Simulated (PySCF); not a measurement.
# C₅H₅N: a tour of settings

Aim: see how C₅H₅N (`CC#C[C@@H]1C=N1`) answers to the choice of functional, basis, grid and SCF options.

The runs use PySCF 2.14.0, with density-fitted response routines of our own; the level of theory stands in each step. All values are computed, except where a source is named. Atoms are numbered from 0 throughout.

**1. The molecule as given**

11 atoms, charge 0, multiplicity 1; geometry from: GFN2-xTB.

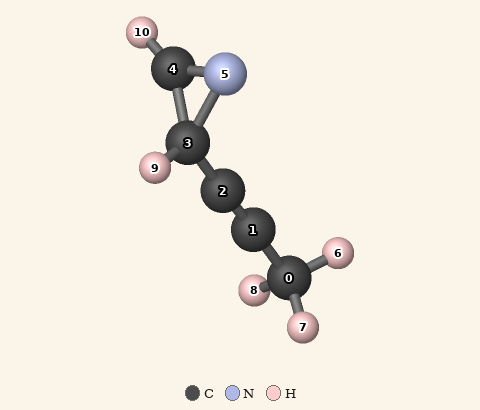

The starting geometry (carbon dark grey, nitrogen light blue, hydrogen pink), atoms numbered.

**2. Indirect couplings: HCTH407/aug-pcSseg-1**

The job: settings as JSON, then the geometry in Å.

```
{"job": {"kind": "j", "xc": "HCTH407", "basis": "aug-pcSseg-1", "scf": {"damp": 0.9, "max_cycle": 77}}, "charge": 0, "multiplicity": 1}
C      2.399534     0.254760    -0.044735
C      0.989893    -0.061177    -0.084885
C     -0.175628    -0.345210    -0.132061
C     -1.570406    -0.655604    -0.164802
C     -2.571222     0.405967    -0.150363
N     -2.458167    -0.160305     0.957182
H      2.600442     0.939635     0.778497
H      2.980268    -0.655175     0.103217
H      2.707398     0.724019    -0.979100
H     -1.827250    -1.623671    -0.585513
H     -3.069437     1.179432    -0.683480
```

With the program's defaults for keys left out, this is: HCTH407/aug-pcSseg-1 indirect spin-spin coupling, non-relativistic, gas phase.

Run with:

```bash
> OMP_NUM_THREADS=1 python probes_run.py task.json out
```

The driver reads the jobs from task.json and runs them one after another.

The log of the run:

```text
damping 0.90 in the first 6 cycles
final grid: 93896 points
cycle   1  E = -248.0339661074  dE =  8.164e-01  |g| = 4.869e-01  |ddm| = 8.242e+00
cycle   2  E = -248.0603435189  dE = -2.638e-02  |g| = 3.825e-01  |ddm| = 2.671e-01
cycle   3  E = -248.0763549916  dE = -1.601e-02  |g| = 3.036e-01  |ddm| = 2.174e-01
cycle   4  E = -248.0862732283  dE = -9.918e-03  |g| = 2.428e-01  |ddm| = 1.791e-01
cycle   5  E = -248.0925037179  dE = -6.230e-03  |g| = 1.954e-01  |ddm| = 1.487e-01
cycle   6  E = -248.0886633610  dE =  3.840e-03  |g| = 2.258e-01  |ddm| = 1.324e+00
cycle   7  E = -248.0706348149  dE =  1.803e-02  |g| = 3.446e-01  |ddm| = 1.332e+00
cycle   8  E = -248.1003759394  dE = -2.974e-02  |g| = 1.228e-01  |ddm| = 7.837e-01
cycle   9  E = -248.1037388987  dE = -3.363e-03  |g| = 2.169e-02  |ddm| = 2.043e-01
cycle  10  E = -248.1038450029  dE = -1.061e-04  |g| = 6.396e-03  |ddm| = 5.126e-02
cycle  11  E = -248.1038554107  dE = -1.041e-05  |g| = 1.446e-03  |ddm| = 1.809e-02
cycle  12  E = -248.1038557600  dE = -3.493e-07  |g| = 8.203e-04  |ddm| = 6.535e-03
cycle  13  E = -248.1038558853  dE = -1.253e-07  |g| = 4.651e-04  |ddm| = 2.120e-03
cycle  14  E = -248.1038559384  dE = -5.311e-08  |g| = 6.745e-05  |ddm| = 8.975e-04
cycle  15  E = -248.1038559394  dE = -1.017e-09  |g| = 1.976e-05  |ddm| = 2.346e-04
cycle  16  E = -248.1038559395  dE = -9.220e-11  |g| = 5.047e-06  |ddm| = 7.118e-05
converged SCF energy = -248.1038559395

Indirect spin-spin couplings (Hz)
  i      j    bonds     total        FC       PSO       DSO        SD
  0 C    1 C    1     81.923    83.360    -1.611     0.174         -
  0 C    2 C    2      6.260     6.570    -0.173    -0.137         -
  0 C    3 C    3      2.462     2.464     0.059    -0.061         -
  0 C    4 C    4     -0.880    -0.877     0.040    -0.043         -
  0 C    5 N    4      0.227     0.222    -0.015     0.017     0.003
  0 C    6 H    1    142.885   141.035     1.281     0.569         -
  0 C    7 H    1    143.191   141.350     1.274     0.568         -
  0 C    8 H    1    143.709   141.859     1.281     0.569         -
  0 C    9 H    4     -0.723    -0.695     0.214    -0.242         -
  0 C   10 H    5     -0.363    -0.340     0.141    -0.164         -
  1 C    2 C    1    210.331   204.421     5.744     0.166         -
  1 C    3 C    2     10.124    10.263    -0.028    -0.111         -
  1 C    4 C    3      3.838     3.676     0.226    -0.064         -
  1 C    5 N    3     -1.067    -1.107    -0.141     0.026     0.155
  1 C    6 H    2    -13.035   -12.904     0.061    -0.192         -
  1 C    7 H    2    -13.136   -12.991     0.053    -0.198         -
  1 C    8 H    2    -13.031   -12.892     0.062    -0.202         -
  1 C    9 H    3      4.946     4.664     0.696    -0.413         -
  1 C   10 H    4      1.342     1.265     0.328    -0.251         -
  2 C    3 C    1    116.395   118.144    -2.010     0.261         -
  2 C    4 C    2     -5.353    -5.118    -0.224    -0.011         -
  2 C    5 N    2     -1.112    -1.263     0.192     0.007    -0.048
  2 C    6 H    3      6.625     6.397     0.629    -0.402         -
  2 C    7 H    3      6.385     6.181     0.597    -0.392         -
  2 C    8 H    3      6.343     6.133     0.607    -0.397         -
  2 C    9 H    2      3.051     3.303    -0.061    -0.191         -
  2 C   10 H    3     -2.417    -2.389     0.246    -0.274         -
  3 C    4 C    1     39.964    40.856    -1.090     0.198         -
  3 C    5 N    1      8.789     9.484    -0.516    -0.059    -0.120
  3 C    6 H    4     -1.477    -1.450     0.175    -0.202         -
  3 C    7 H    4     -2.033    -2.008     0.163    -0.188         -
  3 C    8 H    4     -2.157    -2.135     0.172    -0.194         -
  3 C    9 H    1    189.013   187.675     0.318     1.019         -
  3 C   10 H    2      4.051     4.079     0.647    -0.675         -
  4 C    5 N    1     -4.934   -12.221     8.707    -0.038    -1.381
  4 C    6 H    5      0.162     0.173     0.112    -0.123         -
  4 C    7 H    5      2.248     2.276     0.182    -0.210         -
  4 C    8 H    5      1.776     1.798     0.098    -0.119         -
  4 C    9 H    2     -4.002    -3.793     0.198    -0.408         -
  4 C   10 H    1    226.180   226.882    -1.558     0.856         -
  5 N    6 H    5     -0.763    -0.759    -0.050     0.036     0.009
  5 N    7 H    5     -0.151    -0.167    -0.047     0.067    -0.004
  5 N    8 H    5     -0.364    -0.368    -0.084     0.080     0.008
  5 N    9 H    2     -2.567    -2.651    -0.254     0.159     0.178
  5 N   10 H    2     -1.467    -2.733     0.874     0.413    -0.021
  6 H    7 H    2    -15.283   -15.109     2.774    -2.948         -
  6 H    8 H    2    -15.254   -15.081     2.779    -2.951         -
  6 H    9 H    5      1.496     1.635     0.921    -1.060         -
  6 H   10 H    6      0.377     0.452     0.440    -0.514         -
  7 H    8 H    2    -14.877   -14.705     2.783    -2.956         -
  7 H    9 H    5      2.170     2.255     0.493    -0.577         -
  8 H    9 H    5      0.177     0.285     0.698    -0.805         -
  8 H   10 H    6      1.052     1.114     0.344    -0.407         -
  9 H   10 H    3     -2.105    -1.787     1.949    -2.267         -
```

Run time: 22 s. Hardware: 1 thread of Intel Xeon 6975P-C, shared host.

Despite heavy damping, the SCF converged in 16 cycles.

The basis is not made for couplings: without tight functions at the nuclei these values are rough.

Beyond four bonds or across contacts, the largest of 1 Hz or more: C4–H7 2.2 Hz, H7–H9 2.2 Hz, C4–H8 1.8 Hz, H6–H9 1.5 Hz.

A choice of the couplings up to four bonds, sorted by the number of bonds, with means over like pairs; isotopes 13C, 1H, 15N:

```
  pair  bonds  J (Hz)  Fermi contact (Hz)  dihedral (°)
C4–H10      1   226.2               226.9             –
 C1–C2      1   210.3               204.4             –
 C3–H9      1   189.0               187.7             –
 C0–H6      1   143.3               141.4             –
 C2–C3      1   116.4               118.1             –
 C0–C1      1    81.9                83.4             –
 C3–C4      1    40.0                40.9             –
 C3–N5      1     8.8                 9.5             –
 C4–N5      1    -4.9               -12.2             –
 H6–H7      2   -15.1               -15.0             –
 C1–H6      2   -13.1               -12.9             –
 C1–C3      2    10.1                10.3             –
 C0–C2      2     6.3                 6.6             –
 C2–C4      2    -5.4                -5.1             –
C3–H10      2     4.1                 4.1             –
 C4–H9      2    -4.0                -3.8             –
 C2–H9      2     3.1                 3.3             –
 N5–H9      2    -2.6                -2.7             –
 C2–H6      3     6.5                 6.2             –
 C1–H9      3     4.9                 4.7             –
 C1–C4      3     3.8                 3.7             –
 C0–C3      3     2.5                 2.5             –
C2–H10      3    -2.4                -2.4            75
H9–H10      3    -2.1                -1.8           -81
 C1–N5      3    -1.1                -1.1             –
 C3–H6      4    -1.9                -1.9             –
C1–H10      4     1.3                 1.3             –
```

The spin-dipole term was solved for some atoms only; pairs without it lack that part.

Quadrupole couplings from the field gradients of the same density:

| atom | isotope | eQq/h (MHz) | η |
| --- | --- | --- | --- |
| N5 | 14N | -3.201 | 0.41 |

**3. Indirect couplings: PBE0/Sadlej pVTZ**

The job, as its differences from that of step 2:

```diff
@@ -1,2 +1,2 @@
-{"job": {"kind": "j", "xc": "HCTH407", "basis": "aug-pcSseg-1", "scf": {"damp": 0.9, "max_cycle": 77}}, "charge": 0, "multiplicity": 1}
+{"job": {"kind": "j", "xc": "PBE0", "basis": "Sadlej pVTZ", "scf": {"guess": "vsap", "aux": "def2-universal-jkfit"}}, "charge": 0, "multiplicity": 1}
 C      2.399534     0.254760    -0.044735
```

Method: PBE0/Sadlej pVTZ indirect spin-spin coupling, non-relativistic, gas phase.

The log of the run:

```text
final grid: 93896 points
cycle   1  E = -247.0768480926  dE =  4.056e-02  |g| = 1.675e+00  |ddm| = 1.375e+02
cycle   2  E = -246.9602277474  dE =  1.166e-01  |g| = 1.932e+00  |ddm| = 7.282e+01
cycle   3  E = -247.8145982472  dE = -8.544e-01  |g| = 5.532e-01  |ddm| = 4.419e+01
cycle   4  E = -247.8772378322  dE = -6.264e-02  |g| = 2.264e-01  |ddm| = 7.228e+00
cycle   5  E = -247.8890115550  dE = -1.177e-02  |g| = 7.327e-02  |ddm| = 1.103e+00
cycle   6  E = -247.8903391808  dE = -1.328e-03  |g| = 1.221e-02  |ddm| = 9.865e-01
cycle   7  E = -247.8903628730  dE = -2.369e-05  |g| = 7.712e-03  |ddm| = 1.011e-01
cycle   8  E = -247.8903753091  dE = -1.244e-05  |g| = 1.786e-03  |ddm| = 3.453e-02
cycle   9  E = -247.8903760646  dE = -7.555e-07  |g| = 3.948e-04  |ddm| = 2.954e-02
cycle  10  E = -247.8903761097  dE = -4.504e-08  |g| = 1.022e-04  |ddm| = 6.170e-03
cycle  11  E = -247.8903761130  dE = -3.319e-09  |g| = 2.437e-05  |ddm| = 1.700e-03
cycle  12  E = -247.8903761132  dE = -1.752e-10  |g| = 1.244e-05  |ddm| = 4.827e-04
converged SCF energy = -247.8903761132

Indirect spin-spin couplings (Hz)
  i      j    bonds     total        FC       PSO       DSO        SD
  0 C    1 C    1     68.221    69.751    -1.712     0.182         -
  0 C    2 C    2     12.094    12.490    -0.260    -0.137         -
  0 C    3 C    3      1.882     1.911     0.031    -0.060         -
  0 C    4 C    4     -0.893    -0.882     0.032    -0.043         -
  0 C    6 H    1    117.172   115.661     0.912     0.599         -
  0 C    7 H    1    117.835   116.325     0.912     0.598         -
  0 C    8 H    1    117.816   116.300     0.917     0.599         -
  0 C    9 H    4     -0.979    -0.901     0.162    -0.240         -
  0 C   10 H    5     -0.463    -0.409     0.109    -0.162         -
  1 C    2 C    1    188.453   183.204     5.091     0.158         -
  1 C    3 C    2     17.220    17.491    -0.159    -0.111         -
  1 C    4 C    3      1.987     1.834     0.217    -0.064         -
  1 C    5 N    3     -0.267    -0.342    -0.135     0.026     0.183
  1 C    6 H    2    -11.663   -11.457    -0.029    -0.177         -
  1 C    7 H    2    -11.705   -11.480    -0.042    -0.183         -
  1 C    8 H    2    -11.574   -11.353    -0.035    -0.187         -
  1 C    9 H    3      3.777     3.597     0.592    -0.413         -
  1 C   10 H    4      0.776     0.753     0.273    -0.250         -
  2 C    3 C    1    102.351   104.127    -2.043     0.267         -
  2 C    4 C    2     -3.735    -3.486    -0.239    -0.010         -
  2 C    5 N    2     -1.897    -2.041     0.212     0.006    -0.073
  2 C    6 H    3      4.065     3.930     0.536    -0.401         -
  2 C    7 H    3      3.764     3.651     0.505    -0.392         -
  2 C    8 H    3      3.921     3.800     0.517    -0.396         -
  2 C    9 H    2      6.821     7.148    -0.152    -0.176         -
  2 C   10 H    3     -2.245    -2.153     0.176    -0.268         -
  3 C    4 C    1     26.414    27.113    -0.899     0.200         -
  3 C    5 N    1     13.815    14.453    -0.533    -0.061    -0.043
  3 C    6 H    4     -1.934    -1.865     0.131    -0.201         -
  3 C    7 H    4     -2.340    -2.276     0.123    -0.187         -
  3 C    8 H    4     -2.540    -2.478     0.131    -0.192         -
  3 C    9 H    1    173.456   172.382     0.034     1.040         -
  3 C   10 H    2      4.555     4.786     0.433    -0.665         -
  4 C    5 N    1     10.155     3.307     8.822    -0.039    -1.936
  4 C    6 H    5      0.221     0.245     0.098    -0.123         -
  4 C    7 H    5      2.396     2.453     0.152    -0.209         -
  4 C    8 H    5      2.000     2.033     0.086    -0.119         -
  4 C    9 H    2     -3.020    -2.749     0.129    -0.400         -
  4 C   10 H    1    236.325   237.619    -2.191     0.897         -
  5 N    6 H    5     -0.673    -0.676    -0.044     0.036     0.011
  5 N    9 H    2     -3.176    -3.319    -0.217     0.154     0.206
  5 N   10 H    2     -4.938    -6.352     1.087     0.408    -0.080
  6 H    7 H    2    -16.113   -15.528     2.290    -2.875         -
  6 H    8 H    2    -16.103   -15.522     2.297    -2.878         -
  6 H    9 H    5      1.795     2.088     0.758    -1.052         -
  6 H   10 H    6      0.399     0.544     0.365    -0.510         -
  7 H    8 H    2    -15.596   -15.014     2.300    -2.882         -
  7 H    9 H    5      2.520     2.681     0.412    -0.573         -
  8 H    9 H    5      0.227     0.447     0.579    -0.800         -
  8 H   10 H    6      1.197     1.312     0.289    -0.403         -
  9 H   10 H    3     -2.595    -1.895     1.540    -2.239         -
```

Run time: 16 s. Hardware: 1 thread of Intel Xeon 6975P-C, shared host; peak memory 0.75 GiB.

The basis is not made for couplings: without tight functions at the nuclei these values are rough.

In short: J(C4,H10) 236.3 Hz, J(C1,C2) 188.5 Hz, J(C3,H9) 173.5 Hz (means over like pairs).

**4. Spin-spin couplings: PBE0/MINI**

The job, as its differences from that of step 3:

```diff
@@ -1,2 +1,2 @@
-{"job": {"kind": "j", "xc": "PBE0", "basis": "Sadlej pVTZ", "scf": {"guess": "vsap", "aux": "def2-universal-jkfit"}}, "charge": 0, "multiplicity": 1}
+{"job": {"kind": "j", "xc": "PBE0", "basis": "MINI", "scf": {"aux": "def2-qzvpp-jkfit"}}, "charge": 0, "multiplicity": 1}
 C      2.399534     0.254760    -0.044735
```

Method: PBE0/MINI indirect spin-spin coupling, non-relativistic, gas phase.

The log of the run:

```text
final grid: 93896 points
cycle   1  E = -245.7660007137  dE =  1.351e+00  |g| = 3.046e-01  |ddm| = 5.539e+00
cycle   2  E = -245.7227709569  dE =  4.323e-02  |g| = 5.062e-01  |ddm| = 1.146e+00
cycle   3  E = -245.7995217859  dE = -7.675e-02  |g| = 4.728e-02  |ddm| = 6.953e-01
cycle   4  E = -245.8002569989  dE = -7.352e-04  |g| = 1.571e-02  |ddm| = 1.070e-01
cycle   5  E = -245.8003159211  dE = -5.892e-05  |g| = 8.811e-03  |ddm| = 2.961e-02
cycle   6  E = -245.8003391724  dE = -2.325e-05  |g| = 9.376e-04  |ddm| = 1.219e-02
cycle   7  E = -245.8003394483  dE = -2.759e-07  |g| = 1.677e-04  |ddm| = 1.519e-03
cycle   8  E = -245.8003394564  dE = -8.075e-09  |g| = 5.499e-05  |ddm| = 2.885e-04
cycle   9  E = -245.8003394573  dE = -9.888e-10  |g| = 1.352e-05  |ddm| = 1.004e-04
converged SCF energy = -245.8003394573

Indirect spin-spin couplings (Hz)
  i      j    bonds     total        FC       PSO       DSO        SD
  0 C    1 C    1     42.907    44.625    -1.916     0.199         -
  0 C    2 C    2      3.000     3.393    -0.268    -0.125         -
  0 C    3 C    3      0.941     1.039    -0.040    -0.058         -
  0 C    4 C    4     -0.536    -0.480    -0.014    -0.042         -
  0 C    6 H    1     72.592    71.546     0.297     0.749         -
  0 C    7 H    1     72.954    71.913     0.293     0.748         -
  0 C    8 H    1     73.048    72.004     0.294     0.749         -
  0 C    9 H    4     -0.833    -0.584    -0.021    -0.228         -
  0 C   10 H    5     -0.378    -0.210    -0.012    -0.156         -
  1 C    2 C    1    108.758   101.675     6.880     0.202         -
  1 C    3 C    2      3.777     4.245    -0.368    -0.100         -
  1 C    4 C    3      2.030     2.018     0.073    -0.060         -
  1 C    5 N    3      0.058     0.011    -0.094     0.023     0.117
  1 C    6 H    2     -8.332    -8.208    -0.000    -0.124         -
  1 C    7 H    2     -8.392    -8.253    -0.010    -0.130         -
  1 C    8 H    2     -8.406    -8.263    -0.009    -0.134         -
  1 C    9 H    3      3.082     3.291     0.168    -0.377         -
  1 C   10 H    4      0.564     0.757     0.040    -0.233         -
  2 C    3 C    1     57.130    59.010    -2.164     0.284         -
  2 C    4 C    2     -3.228    -3.013    -0.211    -0.004         -
  2 C    5 N    2     -1.099    -1.260     0.197     0.001    -0.038
  2 C    6 H    3      4.191     4.407     0.149    -0.366         -
  2 C    7 H    3      3.975     4.195     0.137    -0.357         -
  2 C    8 H    3      4.023     4.245     0.139    -0.361         -
  2 C    9 H    2     -1.360    -1.154    -0.087    -0.118         -
  2 C   10 H    3     -1.346    -1.165     0.064    -0.245         -
  3 C    4 C    1     16.383    16.894    -0.735     0.225         -
  3 C    5 N    1     10.794    11.460    -0.582    -0.076    -0.008
  3 C    6 H    4     -1.262    -1.042    -0.029    -0.191         -
  3 C    7 H    4     -1.434    -1.235    -0.021    -0.178         -
  3 C    8 H    4     -1.639    -1.437    -0.019    -0.183         -
  3 C    9 H    1    101.364   100.031     0.139     1.194         -
  3 C   10 H    2      1.318     1.784     0.122    -0.589         -
  4 C    5 N    1     12.756     4.863     9.402    -0.071    -1.439
  4 C    7 H    5      0.945     1.144     0.001    -0.200         -
  4 C    8 H    5      0.842     0.973    -0.016    -0.115         -
  4 C    9 H    2     -2.721    -2.163    -0.223    -0.335         -
  4 C   10 H    1    120.740   120.776    -1.143     1.107         -
  5 N    8 H    5      0.302     0.214     0.011     0.074     0.003
  5 N    9 H    2     -1.176    -1.561     0.072     0.119     0.195
  5 N   10 H    2      0.733    -1.359     1.718     0.347     0.026
  6 H    7 H    2    -10.354    -8.751     0.799    -2.403         -
  6 H    8 H    2    -10.367    -8.761     0.800    -2.405         -
  6 H    9 H    5      0.384     1.224     0.154    -0.994         -
  6 H   10 H    6     -0.195     0.245     0.044    -0.484         -
  7 H    8 H    2    -10.278    -8.668     0.800    -2.411         -
  7 H    9 H    5      0.888     1.398     0.030    -0.541         -
  7 H   10 H    6     -0.523     0.132     0.116    -0.771         -
  8 H    9 H    5     -0.364     0.300     0.092    -0.755         -
  8 H   10 H    6      0.236     0.595     0.024    -0.383         -
  9 H   10 H    3     -2.533    -0.777     0.289    -2.045         -
```

Wall time 2.1 s (1 thread of Intel Xeon 6975P-C, shared host).

The basis is not made for couplings: without tight functions at the nuclei these values are rough.

Key values: J(C4,H10) 120.7 Hz, J(C1,C2) 108.8 Hz, J(C3,H9) 101.4 Hz (means over like pairs).

[end of part 1 of 2]
